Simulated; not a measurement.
# Ligand exchange: SiH2(NH2)(SiH3) + C2H9GaN2 → SiH(NH2)2(SiH3) + C2H8GaN

Species: SiH2(NH2)(SiH3), singlet; C2H9GaN2 `C[CH2][Ga]([NH2])[NH2]`, singlet; SiH(NH2)2(SiH3), singlet; C2H8GaN `C[CH2][GaH][NH2]`, singlet. The partners trade H for NH2: Si–H and Ga–NH2 bonds give way to Si–NH2 and Ga–H.

Shapes, held fixed at every level: PBE0-D4/def2-TZVP. Flexible molecules stand in one conformer, not always the lowest. Programs: an electronic-structure code. Electronic energies: no zero-point or thermal term.

```
                level                    kind  ΔE (kJ/mol)
        HF/def2-TZVPP            Hartree–Fock        -22.2
     SPW92/def2-TZVPP                     LDA        -33.0
   PBE0-D4/def2-TZVPP           global hybrid        -27.1
r2SCAN0-D4/def2-TZVPP           global hybrid        -27.9
   wB97M-V/def2-TZVPP  range-separated hybrid        -28.8
    B2PLYP/def2-TZVPP           double hybrid        -23.7
       MP2/def2-TZVPP     perturbation theory        -20.1
```

MP2/def2-TZVPP gives ΔE = -20.1 kJ/mol; the levels span -33.0 to -20.1. The median of the levels is -27.1. No measured value is set beside it here. Relativity is left out for Ga. Outer-core shells of Ga are correlated in most correlated rows, in sets that cover them unevenly.

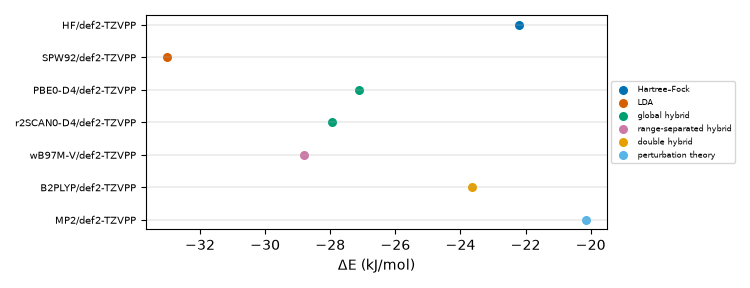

The values of the table, level by level.

Time and hardware: 27 timed runs behind this (inputs of 10 to 14 atoms) took 1.5 s to 4.9 min of wall time each (median 7.5 s), on 2 to 4 threads of Arm Neoverse V1 or Arm Neoverse V2 (where recorded), plus one NVIDIA H100 GPU for one of the runs. Some hosts and some GPUs were shared, and the program was a development build.
